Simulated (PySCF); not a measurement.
# Molecular dynamics of PO2 (part 1 of 4)

System: PO2 (phosphorus dioxide), multiplicity 2, SMILES [O]P=O.
Method: CAM-QTP00/cc-pV(D+d)Z, UKS, sfX2C (PySCF 2.14.0).

The geometry comes from this level: GFN2-xTB.

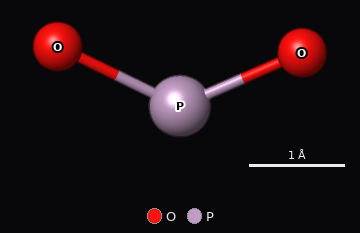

The input geometry (ball-and-stick view, seen at a tilt). Bond lengths as drawn: O–P 1.46 Å.

**Input (calc.py)**
```python
import numpy
from pyscf import gto, dft
from pyscf import df
from pyscf import md

mol = gto.M(
    atom=[
    ('O', (0.331710, 1.226310, 0.317670)),
    ('P', (-0.403940, 0.077030, -0.212130)),
    ('O', (0.072230, -1.303340, -0.105540)),
],
    basis='cc-pv(d+d)z',
    verbose=3,
    spin=1,
    max_memory=1860,
)

mf = dft.UKS(mol, xc='hyb_gga_xc_cam_qtp_00')
mf = mf.sfx2c1e()
mf = mf.density_fit(auxbasis=df.aug_etb(mol, beta=2.0))
mf.damp = 0.6
mf.diis_start_cycle = 5
mf.max_cycle = 100
mf.init_guess = 'huckel'
veloc = md.distributions.MaxwellBoltzmannVelocity(mol, T=200, rng=numpy.random.default_rng(931))
frames = []
dyn = md.integrators.VelocityVerlet(mf.nuc_grad_method().as_scanner(), dt=10.3, steps=40, veloc=veloc, incore_anyway=True, frames=frames)
dyn.run()
print('time (au)  E_pot  E_kin  E_tot')
for f in frames:
    print('%8.1f %15.8f %12.8f %15.8f' % (f.time, f.epot, f.ekin, f.etot))
```

Run on 1 thread of Arm Neoverse V2, 24 GiB of memory available, shared host.

Command:
```bash
OMP_NUM_THREADS=1 python calc.py
```

**Log**
```
BOMD Time 0.00

WARN: HOMO -0.133149253702642 >= LUMO -0.133149253702642

converged SCF energy = -492.580027481372  <S^2> = 0.76493164  2S+1 = 2.0148763
--------------- DFsfX2C1eUKS_Scanner gradients ---------------
         x                y                z
0 O     0.0151017681    -0.0049018401     0.0077247639
1 P    -0.0307308367     0.0060900797    -0.0161125447
2 O     0.0156148963    -0.0012241905     0.0083824884
----------------------------------------------
----------- VelocityVerlet final geometry -----------
         x                y                z
0 O     0.6268410528     2.3173900438     0.6003092980
1 P    -0.7633359708     0.1455656034    -0.4008676028
2 O     0.1364949180    -2.4629556472    -0.1994416952
----------------------------------------------
------------ VelocityVerlet final velocity -----------
         x                y                z
0 O    -0.0000389527    -0.0000951914    -0.0001592123
1 P    -0.0000170041    -0.0001210586    -0.0000983658
2 O     0.0000648433     0.0001785131     0.0000017511
----------------------------------------------
Ekin =   0.0017447260404
Epot = -492.5800274813723
Etot = -492.5782827553319

BOMD Time 10.30

WARN: Mole.unit (angstrom) is changed to B

converged SCF energy = -492.580019066957  <S^2> = 0.76488422  2S+1 = 2.0148292
--------------- DFsfX2C1eUKS_Scanner gradients ---------------
         x                y                z
0 O     0.0150322755    -0.0052220526     0.0076494893
1 P    -0.0302646844     0.0048800648    -0.0159882437
2 O     0.0152186050     0.0003056910     0.0083336230
----------------------------------------------
----------- VelocityVerlet final geometry -----------
         x                y                z
0 O     0.6264123652     2.3164184901     0.5986553576
1 P    -0.7634822416     0.1443129783    -0.4018656330
2 O     0.1371343956    -2.4611147352    -0.1994389089
----------------------------------------------
------------ VelocityVerlet final velocity -----------
         x                y                z
0 O    -0.0000442753    -0.0000934032    -0.0001619279
1 P    -0.0000114405    -0.0001220592    -0.0000954378
2 O     0.0000593971     0.0001786753    -0.0000012015
----------------------------------------------
Ekin =   0.0017363183866
Epot = -492.5800190669571
Etot = -492.5782827485705

BOMD Time 20.60
converged SCF energy = -492.580010702363  <S^2> = 0.76483322  2S+1 = 2.0147786
--------------- DFsfX2C1eUKS_Scanner gradients ---------------
         x                y                z
0 O     0.0149421658    -0.0055636963     0.0075607210
1 P    -0.0297590298     0.0036571568    -0.0158436800
2 O     0.0148034099     0.0018699196     0.0082779751
----------------------------------------------
----------- VelocityVerlet final geometry -----------
         x                y                z
0 O     0.6259289814     2.3154659372     0.5969735839
1 P    -0.7635716460     0.1430511837    -0.4028336217
2 O     0.1377184991    -2.4592749356    -0.1994664452
----------------------------------------------
------------ VelocityVerlet final velocity -----------
         x                y                z
0 O    -0.0000495697    -0.0000914981    -0.0001646145
1 P    -0.0000059656    -0.0001228379    -0.0000925343
2 O     0.0000540943     0.0001782910    -0.0000041356
----------------------------------------------
Ekin =   0.0017279564969
Epot = -492.5800107023625
Etot = -492.5782827458656

BOMD Time 30.90
converged SCF energy = -492.580002098993  <S^2> = 0.7647789  2S+1 = 2.0147247
--------------- DFsfX2C1eUKS_Scanner gradients ---------------
         x                y                z
0 O     0.0148340117    -0.0059232571     0.0074602370
1 P    -0.0292158811     0.0024174162    -0.0156803382
2 O     0.0143687502     0.0034689226     0.0082152502
----------------------------------------------
----------- VelocityVerlet final geometry -----------
         x                y                z
0 O     0.6253912293     2.3145336283     0.5952642999
1 P    -0.7636051339     0.1417825174    -0.4037718406
2 O     0.1382487391    -2.4574419397    -0.1995241016
----------------------------------------------
------------ VelocityVerlet final velocity -----------
         x                y                z
0 O    -0.0000548291    -0.0000894692    -0.0001672676
1 P    -0.0000005864    -0.0001233920    -0.0000896590
2 O     0.0000489417     0.0001773480    -0.0000070488
----------------------------------------------
Ekin =   0.0017193582387
Epot = -492.5800020989928
Etot = -492.5782827407541

BOMD Time 41.20
converged SCF energy = -492.579993004867  <S^2> = 0.76472148  2S+1 = 2.0146677
--------------- DFsfX2C1eUKS_Scanner gradients ---------------
         x                y                z
0 O     0.0147081519    -0.0063000262     0.0073483163
1 P    -0.0286368801     0.0011641390    -0.0154987543
2 O     0.0139159178     0.0050986956     0.0081457012
----------------------------------------------
----------- VelocityVerlet final geometry -----------
         x                y                z
0 O     0.6247995024     2.3136228717     0.5935278712
1 P    -0.7635837261     0.1405093089    -0.4046805965
2 O     0.1387266973    -2.4556215659    -0.1996116499
----------------------------------------------
------------ VelocityVerlet final velocity -----------
         x                y                z
0 O    -0.0000600471    -0.0000873102    -0.0001698832
1 P     0.0000046905    -0.0001237187    -0.0000868151
2 O     0.0000439457     0.0001758347    -0.0000099386
----------------------------------------------
Ekin =   0.0017102696734
Epot = -492.5799930048668
Etot = -492.5782827351934

BOMD Time 51.50
converged SCF energy = -492.579983202774  <S^2> = 0.76466116  2S+1 = 2.0146078
--------------- DFsfX2C1eUKS_Scanner gradients ---------------
         x                y                z
0 O     0.0145649925    -0.0066931959     0.0072252850
1 P    -0.0280238179    -0.0000992185    -0.0152995341
2 O     0.0134463047     0.0067549762     0.0080696096
----------------------------------------------
----------- VelocityVerlet final geometry -----------
         x                y                z
0 O     0.6241542586     2.3127350383     0.5917647051
1 P    -0.7635085103     0.1392339130    -0.4055602308
2 O     0.1391540211    -2.4538197441    -0.1997288370
----------------------------------------------
------------ VelocityVerlet final velocity -----------
         x                y                z
0 O    -0.0000652176    -0.0000850152    -0.0001724574
1 P     0.0000098586    -0.0001238158    -0.0000840059
2 O     0.0000391127     0.0001737410    -0.0000128027
----------------------------------------------
Ekin =   0.0017004750898
Epot = -492.5799832027743
Etot = -492.5782827276845

BOMD Time 61.80
converged SCF energy = -492.579972519526  <S^2> = 0.76459813  2S+1 = 2.0145452
--------------- DFsfX2C1eUKS_Scanner gradients ---------------
         x                y                z
0 O     0.0144049551    -0.0071019436     0.0070914788
1 P    -0.0273786491    -0.0013688801    -0.0150833372
2 O     0.0129614393     0.0084331665     0.0079872954
----------------------------------------------
----------- VelocityVerlet final geometry -----------
         x                y                z
0 O     0.6234560189     2.3118715586     0.5899752491
1 P    -0.7633806385     0.1379587035    -0.4064111176
2 O     0.1395324195    -2.4520425008    -0.1998753861
----------------------------------------------
------------ VelocityVerlet final velocity -----------
         x                y                z
0 O    -0.0000703346    -0.0000825786    -0.0001749862
1 P     0.0000149120    -0.0001236819    -0.0000812346
2 O     0.0000344483     0.0001710583    -0.0000156389
----------------------------------------------
Ekin =   0.0016898016966
Epot = -492.5799725195264
Etot = -492.5782827178298

BOMD Time 72.10
converged SCF energy = -492.579960829487  <S^2> = 0.76453262  2S+1 = 2.0144802
--------------- DFsfX2C1eUKS_Scanner gradients ---------------
         x                y                z
0 O     0.0142284799    -0.0075254306     0.0069472442
1 P    -0.0267034726    -0.0026407566    -0.0148508642
2 O     0.0124629817     0.0101283361     0.0078991158
----------------------------------------------
----------- VelocityVerlet final geometry -----------
         x                y                z
0 O     0.6227053655     2.3110339199     0.5881599902
1 P    -0.7632013231     0.1366860661    -0.4072336633
2 O     0.1398636566    -2.4502959423    -0.2000509976
----------------------------------------------
------------ VelocityVerlet final velocity -----------
         x                y                z
0 O    -0.0000753921    -0.0000799949    -0.0001774658
1 P     0.0000198450    -0.0001233162    -0.0000785042
2 O     0.0000299576     0.0001677798    -0.0000184449
----------------------------------------------
Ekin =   0.0016781239532
Epot = -492.5799608294873
Etot = -492.5782827055340

BOMD Time 82.40
converged SCF energy = -492.579948058037  <S^2> = 0.7644648  2S+1 = 2.0144129
--------------- DFsfX2C1eUKS_Scanner gradients ---------------
         x                y                z
0 O     0.0140360175    -0.0079628030     0.0067929348
1 P    -0.0260005312    -0.0039104479    -0.0146028688
2 O     0.0119527187     0.0118352341     0.0078054637
----------------------------------------------
----------- VelocityVerlet final geometry -----------
         x                y                z
0 O     0.6219029407     2.3102236632     0.5863194531
1 P    -0.7629718325     0.1354183906    -0.4080283045
2 O     0.1401495461    -2.4485862366    -0.2002553507
----------------------------------------------
------------ VelocityVerlet final velocity -----------
         x                y                z
0 O    -0.0000803845    -0.0000772592    -0.0001798928
1 P     0.0000246522    -0.0001227186    -0.0000758177
2 O     0.0000256450     0.0001639004    -0.0000212188
----------------------------------------------
Ekin =   0.0016653673296
Epot = -492.5799480580372
Etot = -492.5782826907076

BOMD Time 92.70
converged SCF energy = -492.579934184429  <S^2> = 0.7643949  2S+1 = 2.0143435
--------------- DFsfX2C1eUKS_Scanner gradients ---------------
         x                y                z
0 O     0.0138280353    -0.0084131931     0.0066289137
1 P    -0.0252721984    -0.0051732595    -0.0143401367
2 O     0.0114325634     0.0135482949     0.0077067676
----------------------------------------------
----------- VelocityVerlet final geometry -----------
         x                y                z
0 O     0.6210494446     2.3094423798     0.5844541994
1 P    -0.7626934877     0.1341580627    -0.4087955074
2 O     0.1403919446    -2.4469195944    -0.2004881047
----------------------------------------------
------------ VelocityVerlet final velocity -----------
         x                y                z
0 O    -0.0000853061    -0.0000743667    -0.0001822635
1 P     0.0000293289    -0.0001218901    -0.0000731777
2 O     0.0000215145     0.0001594169    -0.0000239587
----------------------------------------------
Ekin =   0.0016515113960
Epot = -492.5799341844287
Etot = -492.5782826730326

BOMD Time 103.00
converged SCF energy = -492.579919244557  <S^2> = 0.76432309  2S+1 = 2.0142722
--------------- DFsfX2C1eUKS_Scanner gradients ---------------
         x                y                z
0 O     0.0136050067    -0.0088757225     0.0064555479
1 P    -0.0245209810    -0.0064242133    -0.0140634991
2 O     0.0109045402     0.0152616629     0.0076034875
----------------------------------------------
----------- VelocityVerlet final geometry -----------
         x                y                z
0 O     0.6201456340     2.3086917084     0.5825648258
1 P    -0.7623676570     0.1329074552    -0.4095357656
2 O     0.1405927448    -2.4453022489    -0.2007489003
----------------------------------------------
------------ VelocityVerlet final velocity -----------
         x                y                z
0 O    -0.0000901517    -0.0000713130    -0.0001845746
1 P     0.0000338707    -0.0001208322    -0.0000705870
2 O     0.0000175691     0.0001543282    -0.0000266630
----------------------------------------------
Ekin =   0.0016365921347
Epot = -492.5799192445573
Etot = -492.5782826524227

BOMD Time 113.30
converged SCF energy = -492.579903332335  <S^2> = 0.76424958  2S+1 = 2.0141992
--------------- DFsfX2C1eUKS_Scanner gradients ---------------
         x                y                z
0 O     0.0133674182    -0.0093495003     0.0062732118
1 P    -0.0237494930    -0.0076580693    -0.0137738192
2 O     0.0103707814     0.0169692065     0.0074961145
----------------------------------------------
----------- VelocityVerlet final geometry -----------
         x                y                z
0 O     0.6191923205     2.3079733322     0.5806519632
1 P    -0.7619957522     0.1316689187    -0.4102495989
2 O     0.1407538679    -2.4437404341    -0.2010373619
----------------------------------------------
------------ VelocityVerlet final velocity -----------
         x                y                z
0 O    -0.0000949158    -0.0000680939    -0.0001868229
1 P     0.0000382735    -0.0001195478    -0.0000680479
2 O     0.0000138112     0.0001486352    -0.0000293300
----------------------------------------------
Ekin =   0.0016207033814
Epot = -492.5799033323349
Etot = -492.5782826289535

BOMD Time 123.60
converged SCF energy = -492.579886600372  <S^2> = 0.76417456  2S+1 = 2.0141247
--------------- DFsfX2C1eUKS_Scanner gradients ---------------
         x                y                z
0 O     0.0131157616    -0.0098336265     0.0060822831
1 P    -0.0229604514    -0.0088693554    -0.0134719945
2 O     0.0098335131     0.0186645500     0.0073851654
----------------------------------------------
----------- VelocityVerlet final geometry -----------
         x                y                z
0 O     0.6181903685     2.3072889749     0.5787162750
1 P    -0.7615792227     0.1304447714    -0.4109375515
2 O     0.1408772560    -2.4422403633    -0.2013530987
----------------------------------------------
------------ VelocityVerlet final velocity -----------
         x                y                z
0 O    -0.0000995935    -0.0000647055    -0.0001890052
1 P     0.0000425340    -0.0001180403    -0.0000655627
2 O     0.0000102425     0.0001423412    -0.0000319585
----------------------------------------------
Ekin =   0.0016039973166
Epot = -492.5798866003717
Etot = -492.5782826030551

BOMD Time 133.90
converged SCF energy = -492.579869258305  <S^2> = 0.76409824  2S+1 = 2.0140489
--------------- DFsfX2C1eUKS_Scanner gradients ---------------
         x                y                z
0 O     0.0128505391    -0.0103271873     0.0058831456
1 P    -0.0221566676    -0.0100523910    -0.0131589497
2 O     0.0092950444     0.0203410988     0.0072711816
----------------------------------------------
----------- VelocityVerlet final geometry -----------
         x                y                z
0 O     0.6171406936     2.3066403980     0.5767584559
1 P    -0.7611195511     0.1292372895    -0.4116001906
2 O     0.1409648641    -2.4408082050    -0.2016957071
----------------------------------------------
------------ VelocityVerlet final velocity -----------
         x                y                z
0 O    -0.0001041800    -0.0000611445    -0.0001911187
1 P     0.0000466493    -0.0001163144    -0.0000631336
2 O     0.0000068639     0.0001354516    -0.0000345473
----------------------------------------------
Ekin =   0.0015866839418
Epot = -492.5798692583051
Etot = -492.5782825743632

BOMD Time 144.20
converged SCF energy = -492.579851571984  <S^2> = 0.7640197  2S+1 = 2.0139709
--------------- DFsfX2C1eUKS_Scanner gradients ---------------
         x                y                z
0 O     0.0125768826    -0.0108233699     0.0056793965
1 P    -0.0213439202    -0.0112126247    -0.0128385652
2 O     0.0087560201     0.0219974861     0.0071544447
----------------------------------------------
```

The PySCF run behind this (3 atoms in its input) took 3.1 min of wall time on one thread of Arm Neoverse V2. The machine was shared, so the time is rough.
